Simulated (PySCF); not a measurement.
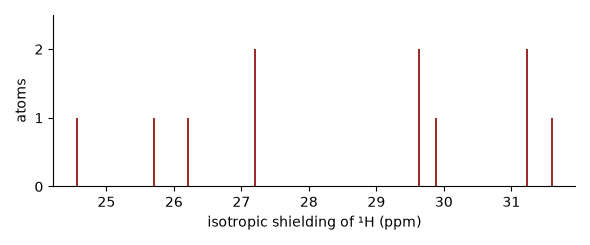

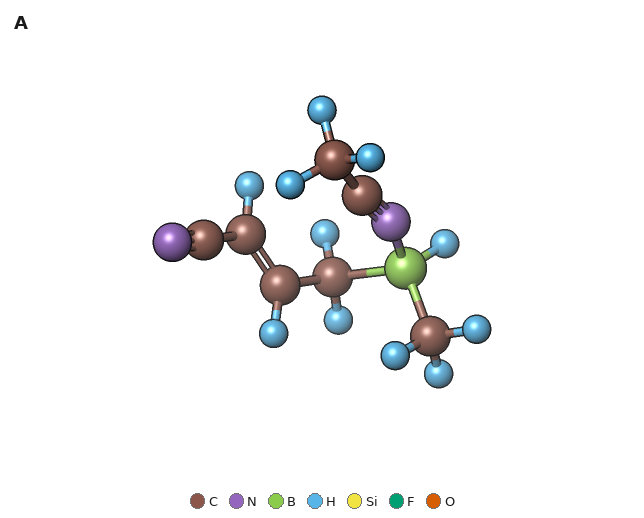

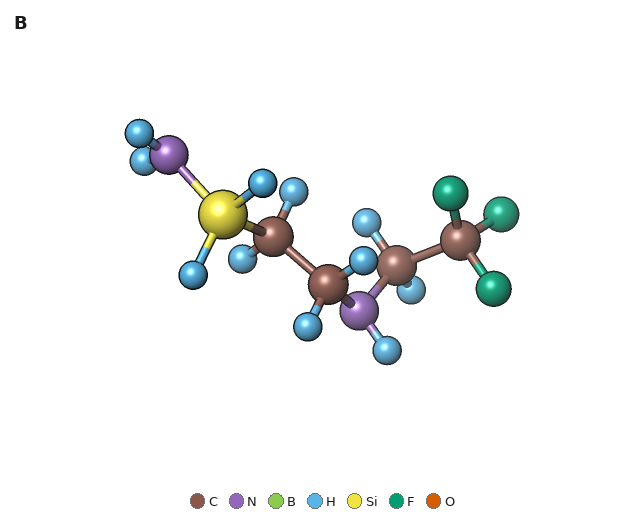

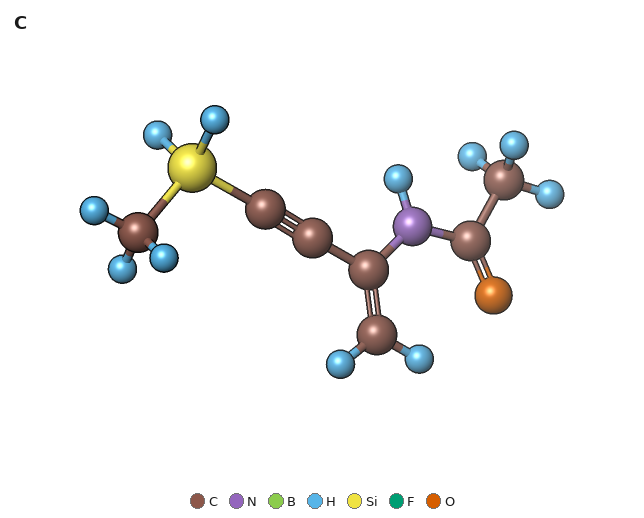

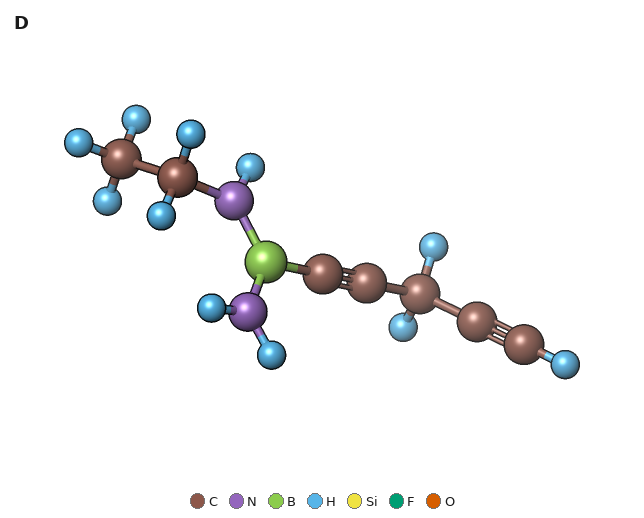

The sticks are computed shieldings of one of the molecules, for one fixed geometry (GFN2-xTB) with near-equal lines merged to their mean. Low shielding means a high chemical shift. Method: GIAO PBE0/pcSseg-1 NMR shielding, non-relativistic, gas phase (PySCF 2.14.0).

Question: Which molecule gives this pattern?

Answer: C, `C=C(C#C[SiH2]C)NC(C)=O`. Its 11 H atoms give lines at 24.56, 25.70, 26.21, 27.19 (2 atoms), 29.63 (2 atoms), 29.88, 31.24 (2 atoms), 31.60 ppm.

The geometry is semi-empirical. Around B, Si such bond lengths and angles can be off by a tenth of an ångström or more and by several degrees, and values that hang on the shape move with them.

Timing: 4 timed runs behind this (PBE0/pcSseg-1 NMR shielding; inputs of 21 atoms) took 58 to 81 s of wall time each, on one thread of Arm Neoverse N1 or Arm Neoverse V2. The hosts were shared with other jobs.
